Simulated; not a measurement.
# Which band structure is which?

MgCl₂ and MgI₂ in single layers of one structure, both computed with PBE. They differ in one element alone, Cl and I, which stand in one column of the periodic table. Each panel has its zero at its own valence-band top.

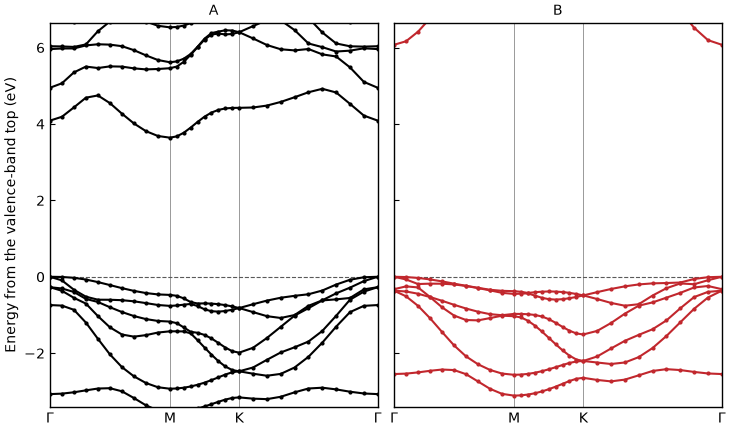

**Which panel shows which compound? The gap falls down the column in these runs.**

A is MgI₂ and B is MgCl₂.

| compound | a (Å) | gap on the path (eV) | kind | valence top | conduction bottom |
| --- | --- | --- | --- | --- | --- |
| MgCl₂ | 3.63 | 6.07 | direct | Γ | Γ |
| MgI₂ | 4.13 | 3.64 | indirect | Γ | M |

MgCl₂ is direct and MgI₂ is indirect. Spin–orbit coupling is left out, which matters most for the heaviest of them.

Wall times of the underlying runs (SCF and bands, PBE, 3 atoms, k-mesh 6×6×1, cutoff 420 eV), all on 4 threads of Arm Neoverse V1, shared host:

| formula | wall time |
| --- | --- |
| MgCl2 | 2.6 s |
| MgI2 | 4.1 s |
